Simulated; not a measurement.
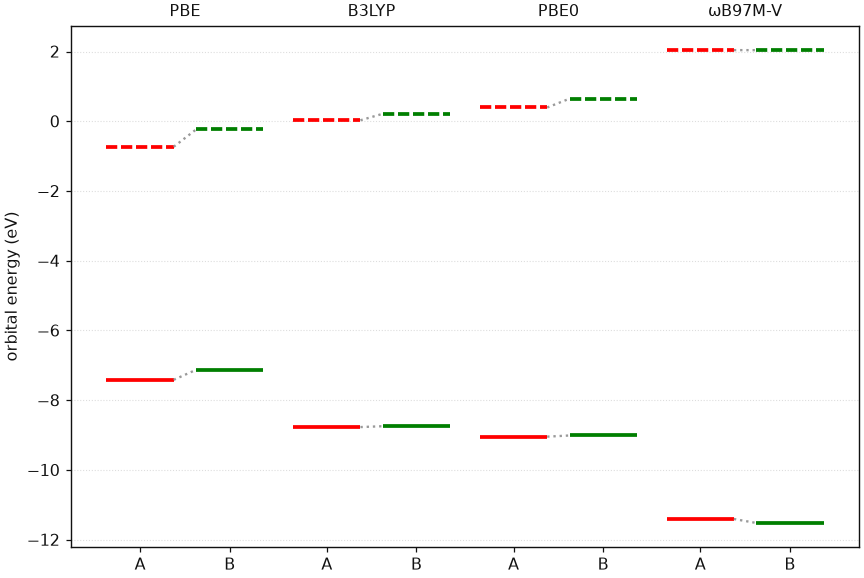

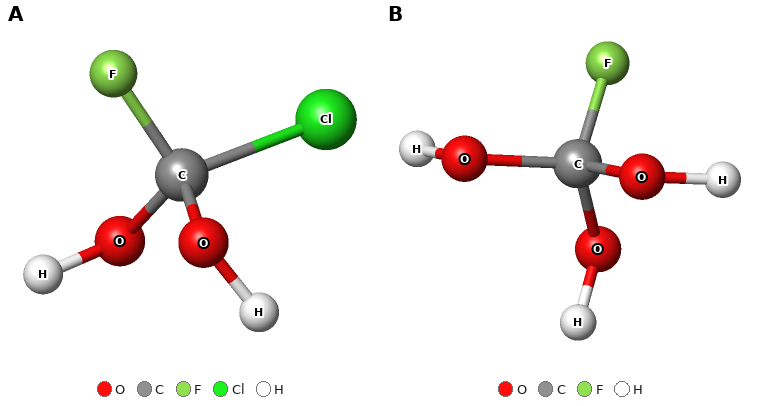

One change: A, CH₂ClFO₂ (SMILES OC(O)(F)Cl), becomes B, CH₃FO₃ (SMILES OC(O)(O)F). Cl on C is replaced by OH. HOMO (solid) and LUMO (dashed) computed in def2-TZVPP at PBE0-D4/def2-TZVP geometries, both minima by their frequencies, gas phase. Empty levels above zero depend strongly on the basis.

Q: What does the change do to HOMO and LUMO?

A: PBE: the HOMO rises by 0.29 eV, the LUMO rises by 0.50 eV, and the separation goes from 6.68 to 6.89 eV. B3LYP: the HOMO rises by 0.02 eV, the LUMO rises by 0.19 eV, and the separation goes from 8.80 to 8.96 eV. PBE0: the HOMO rises by 0.03 eV, the LUMO rises by 0.25 eV, and the separation goes from 9.44 to 9.66 eV. ωB97M-V: the HOMO falls by 0.11 eV, the LUMO hardly moves, and the separation goes from 13.45 to 13.56 eV.

Q: Do the functionals agree on the effect?

A: Not on every direction; the HOMO shift lies between −0.11 and 0.29 eV and the LUMO shift between 0.00 and 0.50 eV, while the separations themselves differ by up to 6.8 eV between functionals.
